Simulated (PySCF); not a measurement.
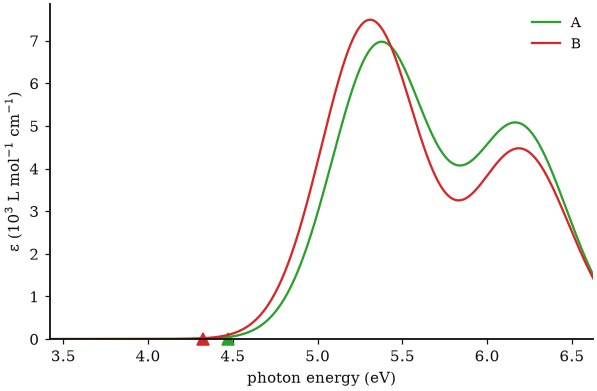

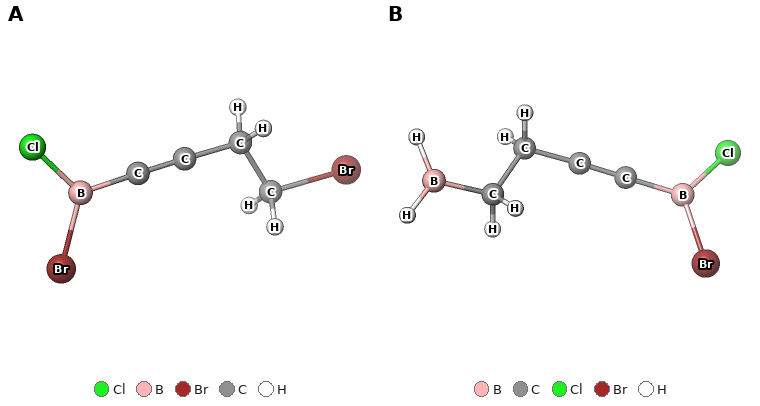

Related molecules: A is C₄H₄BBr₂Cl, SMILES ClB(Br)C#CCCBr; B is C₄H₆B₂BrCl, SMILES BCCC#CB(Cl)Br. Vertical TDDFT absorption, ωB97X-D/def2-SVPD with PySCF, at a GFN2-xTB geometry (no frequency check); Gaussians of 1/e half-width 0.40 eV, triangles mark S1, and the range ends where the computed states of one molecule run out.

Question: How does the lowest singlet move?

Answer: A: 4.47 eV (f = 0.000, mainly HOMO → LUMO (77 %)); B: 4.32 eV (f = 0.000, mainly HOMO → LUMO (90 %)). From A to B it shifts 0.15 eV to the red.

Question: And the brightest state of each within the range drawn?

Answer: A: S3 at 5.37 eV, f = 0.17; B: S2 at 5.31 eV, f = 0.18.

Limits of at least one run: core orbitals are frozen in the response; one conformer of a flexible molecule; spin-orbit coupling is left out, and with Br it can shift these levels and split any degenerate set; the tight-binding geometry is rougher than a DFT one and adds to the error.

Of two timed runs behind this (TDDFT wB97X-D/def2-SVPD; inputs of 12 to 14 atoms), the shorter took 2.1 min of wall time and the longer 2.3 min, on one thread of Arm Neoverse N1. The hosts were shared with other jobs.
